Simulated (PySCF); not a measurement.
# C6H14S (SMILES CCS[C@H](C)CC): what the fields show

The calculation's input:

```
{"job": {"kind": "uv", "xc": "PBE0", "basis": "def2-SVPD", "nstates": 6, "ntriplets": 2}, "charge": 0, "multiplicity": 1}
C     -2.206151    -1.367508    -0.416513
C     -2.093458     0.113196    -0.727233
S     -0.420090     0.582908    -1.284875
C      0.466649     0.671155     0.330860
C      0.452860     2.105776     0.834214
C      1.884058     0.134300     0.159734
C      1.904674    -1.359323    -0.137448
H     -3.224270    -1.611388    -0.118354
H     -1.948966    -1.954593    -1.294703
H     -1.535022    -1.649475     0.392501
H     -2.749207     0.386528    -1.552934
H     -2.340027     0.728622     0.138121
H     -0.092042     0.027108     1.014321
H      0.912197     2.166663     1.819532
H     -0.567003     2.478782     0.905469
H      1.004811     2.746968     0.150669
H      2.369600     0.676797    -0.654006
H      2.444025     0.333870     1.077509
H      1.337693    -1.568247    -1.041280
H      2.924892    -1.705316    -0.282254
H      1.465857    -1.919880     0.686196
```

Run with:

```sh
OMP_NUM_THREADS=1 python probes_run.py task.json out
```

Geometry: GFN2-xTB.

Level of theory: PBE0/def2-SVPD, SCF density, gas phase (PySCF 2.14.0).

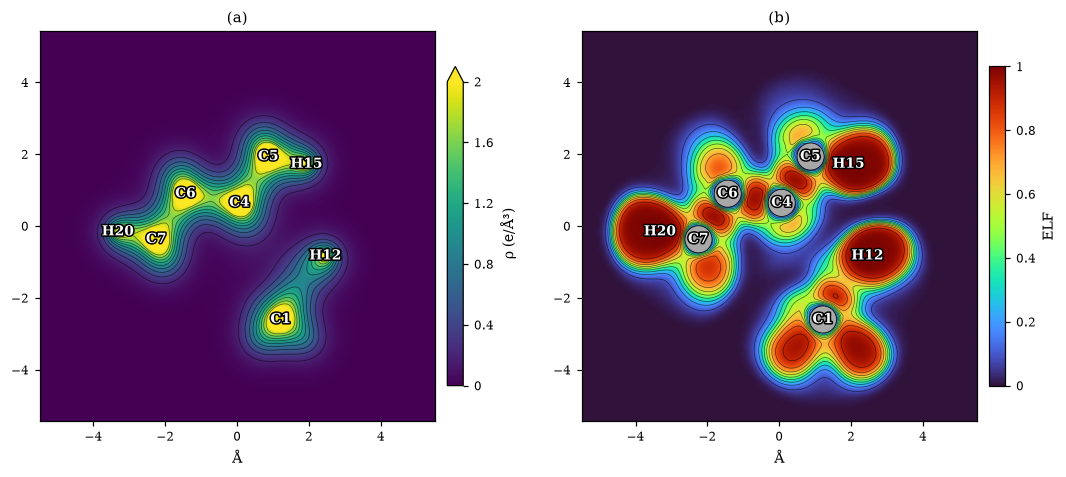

Figure 1. (a) electron density; (b) electron localisation function on the plane of atoms C4, C5 and H15. Grey discs cover the atomic cores in the ELF map.

> What do the fields say about this system?

- The plane passes through C and H nuclei.
- C–C (1.52 Å): ρ is about 1.7 e/Å³ halfway; the ELF peaks at about 0.95 between the atoms (localised, covalent bonding).
- C–H (1.09 Å): ρ is about 1.9 e/Å³ halfway; the ELF climbs to about 1 towards the hydrogen, as it does in any bond to H (an ordinary covalent bond to hydrogen).

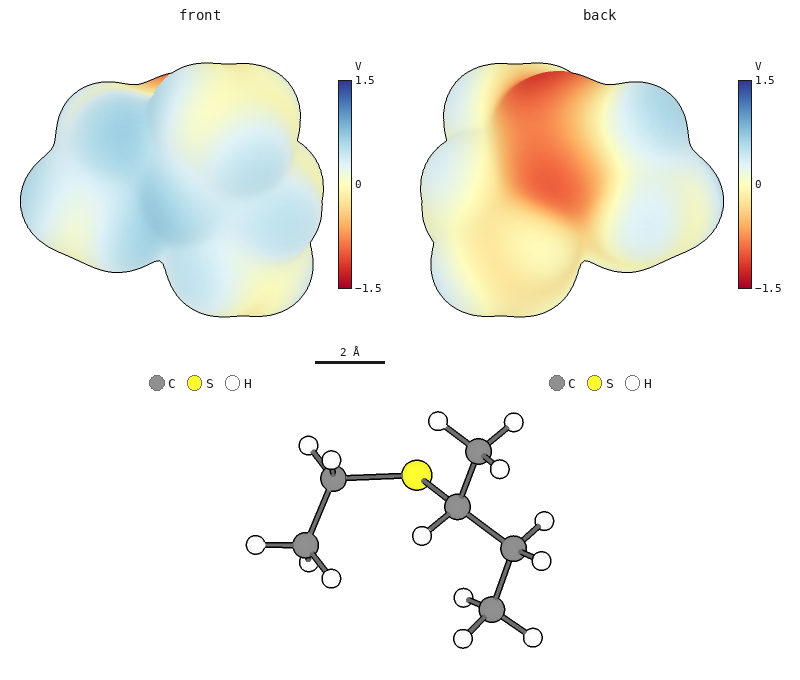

Figure 2. The electrostatic potential painted on the density surface at 0.001 e/bohr³, seen from the front and from behind; red is negative and blue positive. The bare structure is drawn below in the same view.

> Which sites attract a positive test charge, and which a negative one?

A positive charge is drawn to the negative regions and a negative charge to the positive ones. The most negative region (about −1.1 V, or −25 kcal/mol for a unit charge) lies over S3, the most positive (about +0.7 V, or +16 kcal/mol for a unit charge) over H10, H12 and H13.

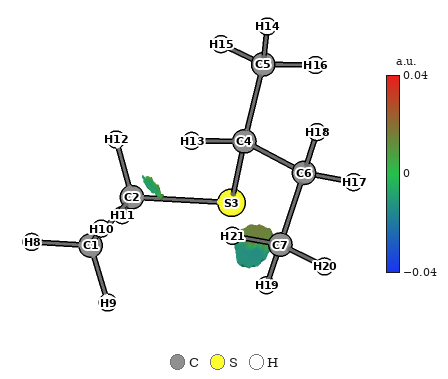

Figure 3. Non-covalent interaction (NCI) plot: the surface where the reduced density gradient is 0.4, for densities under 0.05 a.u., coloured by sign(λ₂)ρ; seen at a tilt.

> Which non-covalent interactions does the plot reveal?

- Between H13 and C4 on one side and H10 and C1 on the other: a weak contact, attractive (blue-green) on one side and crowded (olive to red) on the other
- Between H19 and C7 on one side and S3 and C4 on the other: a weak contact, attractive (blue-green) on one side and crowded (olive to red) on the other

A run of the TDDFT PBE0/def2-SVPD calculation behind this (21 atoms in its input) needed 40 s of wall time on one thread of Intel Xeon 6975P-C, with a peak memory of 1 GiB. The host was shared with other jobs, which can slow a run.
